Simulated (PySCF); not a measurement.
C12H14F2Mo

Input file:

```
{"job": {"kind": "uv", "xc": "PBE0", "basis": "def2-SVPD", "ip": false, "nstates": 10}, "charge": 0, "multiplicity": 1}
Mo    -0.125277    -0.401526    -0.051742
C      0.405634    -0.079957     2.285927
C      1.759665     0.306177     2.757491
C     -0.614097     0.807986     1.835285
C     -1.731482     0.003653     1.430809
C     -1.374564    -1.381307     1.542393
C     -0.052287    -1.397687     2.069656
H      2.177232    -0.457376     3.427673
H      1.734394     1.271122     3.282387
H      2.414267     0.401456     1.874442
H     -0.583220     1.893635     1.905160
H     -2.720813     0.383237     1.199501
H     -2.012256    -2.245508     1.371778
H      0.559638    -2.289746     2.188933
C      0.185107     0.590586    -2.240365
C      1.483677     1.153954    -2.689294
C     -0.216130    -0.758990    -2.356183
C     -1.489035    -0.951867    -1.744015
C     -1.866660     0.330317    -1.225611
C     -0.811062     1.268308    -1.483645
H      1.400373     2.231540    -2.886149
H      1.840324     0.648402    -3.597025
H      2.219320     0.996310    -1.882269
H      0.406218    -1.552426    -2.765485
H     -2.088531    -1.858625    -1.772098
H     -2.841242     0.582441    -0.821589
H     -0.811111     2.330202    -1.245375
F      1.753642     0.204008    -0.054278
F      0.878764    -2.070518    -0.325782
```

Launched as:

```sh
OMP_NUM_THREADS=2 python probes_run.py task.json out
```

Geometry: PBE0-D3(BJ)/def2-SVP; core potentials replace the inner electrons of Mo.

Method: PySCF, PBE0/def2-SVPD, SCF density, gas phase, scalar-relativistic core potentials on the heavy atoms.

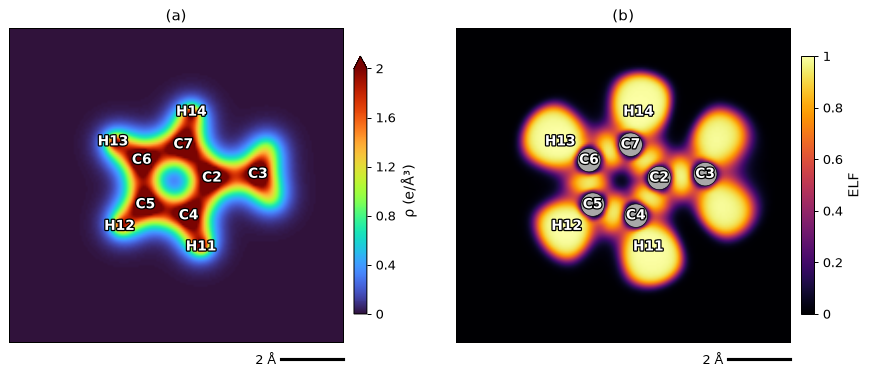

Figure 1. (a) electron density; (b) electron localisation function on the plane of atoms C5, C6 and C7. Grey discs cover the atomic cores in the ELF map.

> Interpret the plot.

- Atoms in the plane: C and H.
- C–C (1.41 Å): ρ at the midpoint is about 2 e/Å³; the ELF peaks at about 0.95 between the atoms (a covalent bond).
- C–H (1.08 Å): ρ is about 2 e/Å³ halfway; the ELF climbs to about 1 towards the hydrogen, as it does in any bond to H (an ordinary covalent bond to hydrogen).
- C–C (1.48 Å): the density is about 1.8 e/Å³ at the midpoint; the ELF peaks at about 0.95 between the atoms: a covalent bond.

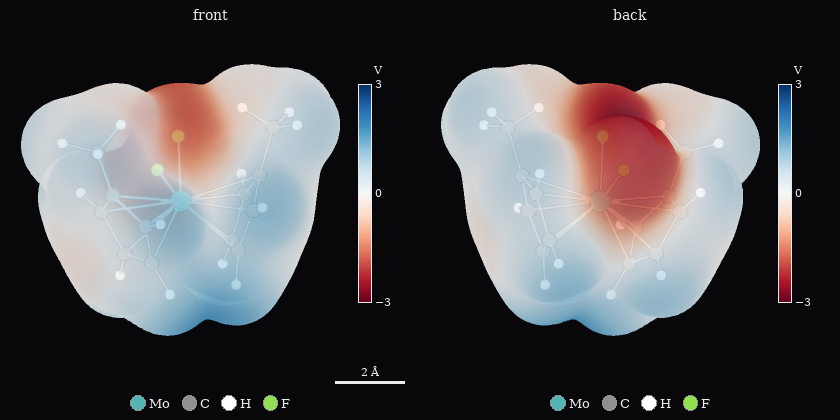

Figure 2. The molecular electrostatic potential painted on the density surface at 0.002 e/bohr³, seen from the front and from behind; the colour scale runs from red (negative) to blue (positive).

> Which sites attract a positive test charge, and which a negative one?

A positive charge is drawn to the negative regions and a negative charge to the positive ones. The most negative region (about −2.7 V, or −62 kcal/mol for a unit charge) lies over Mo1, F28 and F29, the most positive (about +1.7 V, or +39 kcal/mol for a unit charge) over H12 and H26.

The TDDFT PBE0/def2-SVPD run behind this (29 atoms in its input) took 2.7 min on 2 threads of Intel Xeon 6975P-C, with a peak memory of 3.5 GiB. The host was shared with other jobs, which can slow a run.
